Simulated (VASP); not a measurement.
## Whole or split: adsorption on zinc-blende InP(110)

Do small molecules bind whole or split on this face, and how strongly? Model: zinc-blende InP(110), 2 x 1, eight layers.

Calculated with VASP 6.6.1; PBE with D3(BJ); plane waves and PAW (In_d, P), in the first sound run; inputs show where later runs differ.

## Step 1: The starting structure

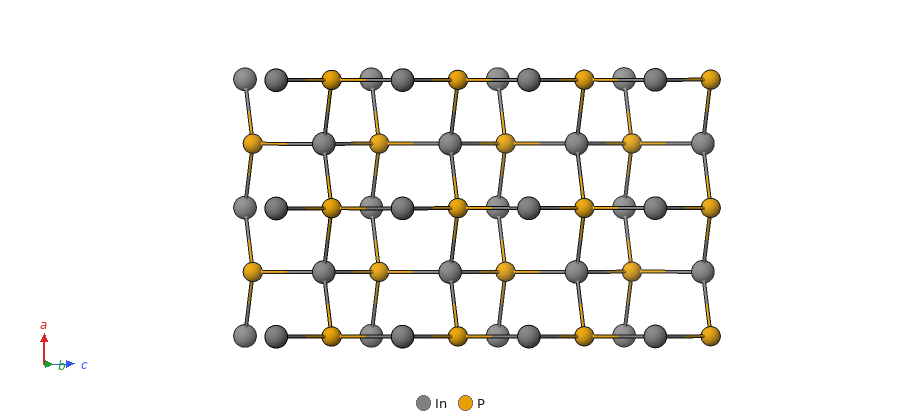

Start, viewed from the side, with the c axis across the page; indium grey, phosphorus orange. Some periodic images of atoms are drawn too.

The cell holds 32 atoms: 16 In and 16 P. Its edges and angles: a = 8.400 Å, b = 5.939 Å, c = 28.699 Å, α = 90.0°, β = 90.0°, γ = 90.0°. It derives from InP. Vacuum lies along c.

## Step 2: Relax the state, PBE

State “clean”: the free atoms relax.

Level: PBE with D3(BJ); plane waves and PAW (In_d, P).

Contents of INCAR:

```
SYSTEM = InP
PREC = Normal
ENCUT = 400
EDIFF = 1E-05
NELM = 120
ISMEAR = 0
SIGMA = 0.05
LREAL = Auto
ALGO = Fast
GGA = PE
IVDW = 12
NBANDS = 168
LASPH = .TRUE.
LORBIT = 11
LWAVE = .FALSE.
LCHARG = .FALSE.
NCORE = 4
IBRION = 2
NSW = 90
ISIF = 2
EDIFFG = -0.04
POTIM = 0.4
MAXMIX = 40
IDIPOL = 3
LDIPOL = .TRUE.
DIPOL = 0.5 0.5 0.5
ISYM = 0
```

Contents of POSCAR:

```
InP
1.0
    8.3996196310      0.0000000000      0.0000000000
    0.0000000000      5.9394280000      0.0000000000
    0.0000000000      0.0000000000     28.6993343540
In P
16 16
Direct
    0.0000000000      0.0000000000      0.2439080960
    0.0000000000      0.0000000000      0.3902463270
    0.0000000000      0.0000000000      0.5365845580
    0.0000000000      0.0000000000      0.6829227890
    0.5000000000      0.0000000000      0.2439080960
    0.5000000000      0.0000000000      0.3902463270
    0.5000000000      0.0000000000      0.5365845580
    0.5000000000      0.0000000000      0.6829227890
    0.2500000000      0.5000000000      0.3170772110
    0.2500000000      0.5000000000      0.4634154420
    0.2500000000      0.5000000000      0.6097536730
    0.2500000000      0.5000000000      0.7560919040
    0.7500000000      0.5000000000      0.3170772110
    0.7500000000      0.5000000000      0.4634154420
    0.7500000000      0.5000000000      0.6097536730
    0.7500000000      0.5000000000      0.7560919040
    0.2500000000      0.2500000000      0.2439080960
    0.2500000000      0.2500000000      0.3902463270
    0.2500000000      0.2500000000      0.5365845580
    0.2500000000      0.2500000000      0.6829227890
    0.7500000000      0.2500000000      0.2439080960
    0.7500000000      0.2500000000      0.3902463270
    0.7500000000      0.2500000000      0.5365845580
    0.7500000000      0.2500000000      0.6829227890
    0.0000000000      0.7500000000      0.3170772110
    0.0000000000      0.7500000000      0.4634154420
    0.0000000000      0.7500000000      0.6097536730
    0.0000000000      0.7500000000      0.7560919040
    0.5000000000      0.7500000000      0.3170772110
    0.5000000000      0.7500000000      0.4634154420
    0.5000000000      0.7500000000      0.6097536730
    0.5000000000      0.7500000000      0.7560919040
```

Contents of KPOINTS:

```
Automatic mesh
0
Monkhorst-Pack
2 2 1
0 0 0
```

Potentials, in the order of the species: In_d and P (PBE family, release 64).

On the command line:

```sh
$ mpirun -np 4 vasp_std
```

Log:

```text
[banner, memory and clock lines left out]
running    4 mpi-ranks, on    1 nodes
[...]
LDA part: xc-table for (Slater+PW92), standard interpolation
 POSCAR, INCAR and KPOINTS ok, starting setup
[...]
entering main loop
       N       E                     dE             d eps       ncg     rms          rms(c)
DAV:   1     0.259629792790E+04    0.25963E+04   -0.10873E+05   688   0.139E+03
DAV:   2     0.237731551064E+03   -0.23586E+04   -0.22894E+04   720   0.392E+02
DAV:   3    -0.112607275987E+03   -0.35034E+03   -0.34336E+03   800   0.194E+02
DAV:   4    -0.135783954447E+03   -0.23177E+02   -0.23008E+02   784   0.492E+01
[...]
RMM:  23    -0.128784528695E+03   -0.19999E-04   -0.39481E-05   522   0.980E-03    0.699E-02
RMM:  24    -0.128784546828E+03   -0.18133E-04   -0.41015E-05   500   0.105E-02    0.478E-02
RMM:  25    -0.128784551789E+03   -0.49616E-05   -0.26513E-06   384   0.466E-03
   1 F= -.13700972E+03 E0= -.13700972E+03  d E =-.137010E+03
[... from here on, the cycles between the ionic steps are left out ...]
   2 F= -.13758761E+03 E0= -.13758761E+03  d E =-.577889E+00
   3 F= -.13844787E+03 E0= -.13844787E+03  d E =-.143815E+01
   5 F= -.13898631E+03 E0= -.13898631E+03  d E =-.513782E+00
   7 F= -.13928600E+03 E0= -.13928600E+03  d E =-.813473E+00
   9 F= -.13936292E+03 E0= -.13936292E+03  d E =-.769145E-01
  11 F= -.13940940E+03 E0= -.13940940E+03  d E =-.464859E-01
  13 F= -.13943982E+03 E0= -.13943982E+03  d E =-.304177E-01
  15 F= -.13945361E+03 E0= -.13945361E+03  d E =-.127209E-01
  17 F= -.13945487E+03 E0= -.13945487E+03  d E =-.139780E-01
  19 F= -.13946393E+03 E0= -.13946393E+03  d E =-.747825E-02
  21 F= -.13947110E+03 E0= -.13947110E+03  d E =-.537977E-02
  23 F= -.13947463E+03 E0= -.13947463E+03  d E =-.333914E-02
  24 F= -.13947477E+03 E0= -.13947477E+03  d E =-.347400E-02
  25 F= -.13947782E+03 E0= -.13947782E+03  d E =-.305459E-02
 trial-energy change:   -0.003055  1 .order   -0.002562   -0.004145   -0.000979
 step:   3.4309(harm=  3.9085)  dis= 0.00842  next Energy=  -139.477895 (dE=-0.313E-02)
 reached required accuracy - stopping structural energy minimisation
```

Elapsed: 13 min, on 4 MPI ranks of Intel Xeon 6975P-C (Granite Rapids), shared host; peak memory 1.1 GiB; 33 min of CPU time.

Lines that name or quote the potential files are left out of all logs, and their timing lines are given in words.

Parts of OUTCAR (step 2):

```text
 Edisp (eV)   -8.31717

 Edisp (eV)   -8.32394

  Total     -11.29609    -5.67405    -1.71126     0.01023     0.03435    -0.00669
  in kB     -12.64045    -6.34933    -1.91492     0.01144     0.03844    -0.00749
  external pressure =       -6.97 kB  Pullay stress =        0.00 kB

 POSITION                                       TOTAL-FORCE (eV/Angst)
 -----------------------------------------------------------------------------------
      8.39956      0.33438      7.50770         0.000522      0.004901     -0.015288
      8.39948      5.88591     11.27277         0.000873     -0.003069      0.008404
      0.00033      5.87799     15.42737         0.001162     -0.010221      0.001755
      8.39960      5.85555     19.66023        -0.000135      0.020117     -0.003784
      4.19974      0.33435      7.50764         0.000517      0.005496     -0.014536
      4.19994      5.88595     11.27288        -0.001510     -0.003261      0.007352
      4.20023      5.87794     15.42736        -0.000051     -0.009642      0.001898
      4.19979      5.85555     19.66023        -0.000089      0.020121     -0.003749
      2.09986      2.89141      9.03538        -0.000539      0.011523      0.020445
      2.09988      2.90942     13.27657        -0.000216      0.005290      0.014487
      2.09987      2.90930     17.42918        -0.000031      0.004812     -0.010020
      2.09988      3.29532     21.19484         0.000369     -0.010658     -0.029637
      6.29982      2.89148      9.03538        -0.004308      0.008631      0.017446
      6.29968      2.90972     13.27672         0.000154      0.007227      0.007974
[...]
-----------------------------------------------------------------------------------
    total drift:                                0.010192      0.022046      0.107411

  FREE ENERGIE OF THE ION-ELECTRON SYSTEM (eV)
  ---------------------------------------------------
  free  energy   TOTEN  =      -139.4778197994 eV

  energy  without entropy=     -139.4778197994  energy(sigma->0) =     -139.47781980

 reached required accuracy - stopping structural energy minimisation

[... 3 further parts left out ...]
[key lines of the parts left out:]
E-fermi :   0.5967
```

Numbers from this step:

* energy(sigma→0) of the program: -139.4778 eV
* ionic steps: 25

## Step 3: Potential of the state, PBE

State “clean”: a tighter run that also writes the potential.

Level: PBE with D3(BJ); plane waves and PAW (In_d, P).

Contents of INCAR:

```
SYSTEM = InP
PREC = Normal
ENCUT = 400
EDIFF = 1E-06
NELM = 120
ISMEAR = 0
SIGMA = 0.05
LREAL = Auto
ALGO = Fast
GGA = PE
IVDW = 12
NBANDS = 168
LASPH = .TRUE.
LORBIT = 11
LWAVE = .FALSE.
LCHARG = .TRUE.
NCORE = 4
IDIPOL = 3
LDIPOL = .TRUE.
DIPOL = 0.5 0.5 0.5
LVHAR = .TRUE.
LVACPOTAV = .TRUE.
NEDOS = 1500
```

Contents of POSCAR:

```
InP
1.0
    8.3996196310      0.0000000000      0.0000000000
    0.0000000000      5.9394280000      0.0000000000
    0.0000000000      0.0000000000     28.6993343540
In P
16 16
Direct
    0.9999932517      0.0562988739      0.2615983967
    0.9999830827      0.9909887612      0.3927887001
    0.0000395892      0.9896553020      0.5375514671
    0.9999982092      0.9858780712      0.6850413399
    0.4999919445      0.0562939077      0.2615961621
    0.5000159944      0.9909956349      0.3927924729
    0.5000500953      0.9896480854      0.5375512950
    0.4999982028      0.9858784270      0.6850413459
    0.2499944028      0.4868158405      0.3148290325
    0.2499969527      0.4898486983      0.4626091268
    0.2499962817      0.4898275500      0.6073026807
    0.2499972781      0.5548211178      0.7385132181
    0.7500123394      0.4868277164      0.3148289568
    0.7499956853      0.4898993798      0.4626140845
    0.7499960292      0.4898235069      0.6073017375
    0.7499973999      0.5548204936      0.7385130170
    0.2500031859      0.2650223103      0.2375728321
    0.2500026434      0.2414839079      0.3897457217
    0.2499918481      0.2377987227      0.5352612990
    0.2499995136      0.2342424488      0.6801272137
    0.7500032823      0.2649750124      0.2375641519
    0.7499968343      0.2415238640      0.3897434155
    0.7499920055      0.2378054623      0.5352606148
    0.7499995118      0.2342424901      0.6801268574
    0.9999485202      0.7355127538      0.3198009906
    0.0000032874      0.7380737896      0.4647189455
    0.9999976114      0.7400109737      0.6102491015
    0.0000063448      0.7636798310      0.7622916556
    0.4999982976      0.7355429288      0.3198042888
    0.4999951171      0.7380733330      0.4647188254
    0.4999992070      0.7400109001      0.6102493882
    0.5000060508      0.7636799050      0.7622916644
```

KPOINTS is that of step 2.

On the command line:

```sh
$ mpirun -np 4 vasp_std
```

Log:

```text
[... set-up lines as in an earlier step ...]
 entering main loop
       N       E                     dE             d eps       ncg     rms          rms(c)
DAV:   1     0.260741323353E+04    0.26074E+04   -0.10891E+05   688   0.139E+03
DAV:   2     0.238476719720E+03   -0.23689E+04   -0.22950E+04   720   0.391E+02
DAV:   3    -0.113442338879E+03   -0.35192E+03   -0.34643E+03   768   0.195E+02
DAV:   4    -0.137329177834E+03   -0.23887E+02   -0.23702E+02   792   0.497E+01
[...]
RMM:  31    -0.131153880603E+03   -0.39784E-05   -0.26271E-07   426   0.161E-03    0.747E-04
RMM:  32    -0.131153881706E+03   -0.11028E-05   -0.19614E-07   235   0.128E-03    0.489E-04
RMM:  33    -0.131153882701E+03   -0.99504E-06   -0.20323E-07   266   0.124E-03
 -----------------------------------------------------------------------------
|                                                                             |
|           W    W    AA    RRRRR   N    N  II  N    N   GGGG   !!!           |
|           W    W   A  A   R    R  NN   N  II  NN   N  G    G  !!!           |
|           W    W  A    A  R    R  N N  N  II  N N  N  G       !!!           |
|           W WW W  AAAAAA  RRRRR   N  N N  II  N  N N  G  GGG   !            |
|           WW  WW  A    A  R   R   N   NN  II  N   NN  G    G                |
|           W    W  A    A  R    R  N    N  II  N    N   GGGG   !!!           |
|                                                                             |
|     Did not find any points to average over, which means that no vacuum     |
|     field-free region was found. Please increase the size of  your cell     |
|     in the dimension of the dipole correction to obtain accurate            |
|     workfunction values.                                                    |
|                                                                             |
 -----------------------------------------------------------------------------

   1 F= -.13947782E+03 E0= -.13947782E+03  d E =-.357065E-11
```

Wall time 91 s (4 MPI ranks); peak memory 1 GiB.

From OUTCAR (step 3):

```text
  LATTYP: Found a simple orthorhombic cell.
 ALAT       =     5.9394280000
 B/A-ratio  =     1.4142135625
 C/A-ratio  =     4.8320030740

 Subroutine GETGRP returns: Found  1 space group operations
 (whereof  1 operations were pure point group operations)

The static configuration has the point symmetry C_1 .

 Found      2 irreducible k-points:

   dimension x,y,z NGX =    42 NGY =   30 NGZ =  140
   dimension x,y,z NGXF=    84 NGYF=   60 NGZF=  280

   ENCUT  =  400.0 eV  29.40 Ry    5.42 a.u.  13.70  9.69 46.80*2*pi/ulx,y,z

   NELECT =     288.0000    total number of electrons

 dipolmoment           0.000000      0.000000     -0.003266 electrons x Angstroem

 E-fermi :   0.6002

 k-point     1 :       0.2500    0.2500    0.0000
  band No.  band energies     occupation
    ...
    140      -0.1167      2.00000
    141       0.0007      2.00000
    142       0.0556      2.00000
    143       0.3420      2.00000
    144       0.3614      2.00000
    145       2.3677      0.00000
    146       2.4147      0.00000
    147       2.6456      0.00000
    148       2.7270      0.00000
    149       2.9098      0.00000
    ...

 k-point     2 :      -0.2500    0.2500    0.0000
  band No.  band energies     occupation
    ...
    140      -0.1167      2.00000
    141       0.0006      2.00000
    142       0.0556      2.00000
    143       0.3418      2.00000
    144       0.3614      2.00000
    145       2.3677      0.00000
    146       2.4147      0.00000
    147       2.6456      0.00000
    148       2.7270      0.00000
    149       2.9099      0.00000
    ...

 Edisp (eV)   -8.32394

  Total     -11.29846    -5.67775    -1.70938     0.01032     0.03428    -0.00669
  in kB     -12.64311    -6.35347    -1.91281     0.01154     0.03836    -0.00749
  external pressure =       -6.97 kB  Pullay stress =        0.00 kB

 POSITION                                       TOTAL-FORCE (eV/Angst)
 -----------------------------------------------------------------------------------
      8.39956      0.33438      7.50770         0.000434      0.005667     -0.014415
      8.39948      5.88591     11.27277         0.000660     -0.003154      0.008313
      0.00033      5.87799     15.42737         0.001331     -0.013591      0.003937
      8.39960      5.85555     19.66023        -0.000183      0.020343     -0.007103
      4.19974      0.33435      7.50764         0.000687      0.006168     -0.013635
      4.19994      5.88595     11.27288        -0.001376     -0.003357      0.007311
      4.20023      5.87794     15.42736         0.000195     -0.013078      0.004061
      4.19979      5.85555     19.66023        -0.000134      0.020345     -0.007070
      2.09986      2.89141      9.03538        -0.000611      0.014379      0.024163
      2.09988      2.90942     13.27657        -0.000295     -0.000002      0.015457
      2.09987      2.90930     17.42918        -0.000112      0.007633     -0.009537
      2.09988      3.29532     21.19484         0.000330     -0.007822     -0.032447
      6.29982      2.89148      9.03538        -0.003861      0.011289      0.021466
      6.29968      2.90972     13.27672         0.000049      0.002147      0.009033
      6.29968      2.90927     17.42916        -0.000085      0.007937     -0.009000
      6.29969      3.29532     21.19483         0.000313     -0.007769     -0.032414
      2.09993      1.57408      6.81818        -0.001269     -0.003277      0.013313
      2.09993      1.43428     11.18544        -0.000783     -0.022363      0.010767
      2.09984      1.41239     15.36164         0.003053      0.003327      0.010495
      2.09990      1.39127     19.51920        -0.000355     -0.005026      0.023654
      6.29974      1.57380      6.81793        -0.001115     -0.000931      0.010852
      6.29969      1.43451     11.18538        -0.000021     -0.018229      0.013748
      6.29965      1.41243     15.36162         0.002790      0.003279      0.010208
      6.29971      1.39127     19.51919        -0.000342     -0.005046      0.023695
      8.39919      4.36853      9.17808         0.004844      0.001787     -0.012745
      0.00003      4.38374     13.33712        -0.000253      0.001218      0.005858
      8.39960      4.39524     17.51374        -0.000391     -0.010629     -0.023153
      0.00005      4.53582     21.87726        -0.001074      0.009549     -0.012206
      4.19980      4.36870      9.17817        -0.000476     -0.000691     -0.013358
      4.19977      4.38373     13.33712        -0.000592      0.001037      0.006119
      4.19980      4.39524     17.51375        -0.000344     -0.010684     -0.023154
      4.19986      4.53582     21.87726        -0.001014      0.009545     -0.012217
 -----------------------------------------------------------------------------------
    total drift:                                0.010578      0.020320      0.118208

  FREE ENERGIE OF THE ION-ELECTRON SYSTEM (eV)
  ---------------------------------------------------
  free  energy   TOTEN  =      -139.4778194782 eV

  energy  without entropy=     -139.4778194782  energy(sigma->0) =     -139.47781948

 vacuum level on the upper side and lower side of the slab         5.824         5.836

 total charge
# of ion       s       p       d       tot
------------------------------------------
    1        0.895   0.640   9.879  11.413
    2        0.829   0.728   9.894  11.451
    3        0.828   0.733   9.895  11.456
    4        0.828   0.723   9.894  11.445
    5        0.895   0.640   9.879  11.413
    6        0.829   0.728   9.894  11.451
    7        0.828   0.733   9.895  11.456
    8        0.828   0.723   9.894  11.445
    9        0.828   0.723   9.894  11.445
   10        0.828   0.733   9.895  11.457
   11        0.829   0.730   9.894  11.453
   12        0.895   0.639   9.879  11.413
   13        0.828   0.723   9.894  11.445
   14        0.828   0.733   9.895  11.457
   15        0.829   0.730   9.894  11.453
   16        0.895   0.639   9.879  11.413
   17        1.081   1.383   0.000   2.464
   18        1.036   1.468   0.000   2.504
   19        1.035   1.475   0.000   2.510
   20        1.038   1.469   0.000   2.508
   21        1.081   1.383   0.000   2.464
   22        1.036   1.468   0.000   2.504
   23        1.035   1.475   0.000   2.510
   24        1.038   1.469   0.000   2.508
   25        1.038   1.469   0.000   2.507
   26        1.035   1.475   0.000   2.510
   27        1.036   1.468   0.000   2.504
   28        1.081   1.384   0.000   2.464
   29        1.038   1.469   0.000   2.507
   30        1.035   1.475   0.000   2.510
   31        1.036   1.468   0.000   2.504
   32        1.081   1.384   0.000   2.464
--------------------------------------------------
tot         30.278  34.480 158.251 223.009

[... 2 parts as in an earlier step ...]

[... 3 further parts left out ...]
```

Read from the output:

| Property | Result |
| --- | --- |
| energy(sigma→0) of the program | -139.4778 eV |

[end of part 1 of 3]

[Lines on the potential files, build, host, timing and source positions are cut from VASP's logs without a mark.]

[Logs are printed without paths, hosts, clocks, repeated set-up lines and the standing remarks that a program may print on its own settings, such as how far it seeks lower states.]

[Hosts, paths, dates, database ids (printed as entryN), source tags and the programs' standing remarks are cut or masked in the printed files.]

[In band tables of VASP the shares of atoms and orbitals are scaled to a sum of 1 inside the atoms' spheres.]
